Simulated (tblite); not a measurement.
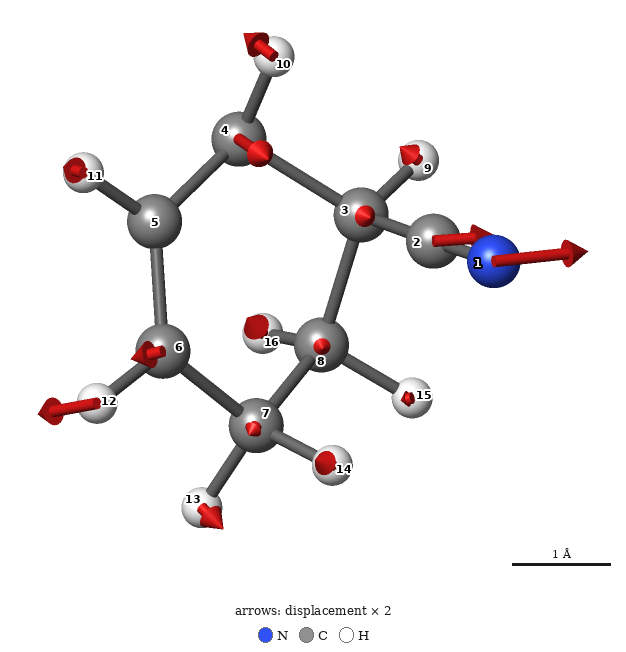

This is a relaxation of C7H8N (multiplicity 2). The starting structure is drawn; red arrows show the displacements, 2 times their true length. The two geometries are superimposed by the best rigid fit.

Style: ball-and-stick. Shown from a free direction.

All numbers below come from GFN2-xTB geometry optimisation, gas phase (tblite). 

### Describe the change and its energy.

The largest move after the best rigid fit is that of N1, 0.54 Å. By element the largest moves are N 0.54 Å, H 0.46 Å, C 0.42 Å. Among the contacts that change: C4–C5 1.504 → 1.376 Å, C4–H10 1.126 → 1.077 Å, C5–C6 1.329 → 1.375 Å, C7–H13 1.127 → 1.093 Å. Among the angles between lasting bonds that change: C5–C4–H10 104.9° → 121.4°, C3–C4–H10 106.1° → 118.1°, C3–C4–C5 110.3° → 120.4°. The energy falls by 1.075 eV in 70 geometry steps. Cost: 0.66 s on 1 thread of AMD EPYC, with other jobs on the host.
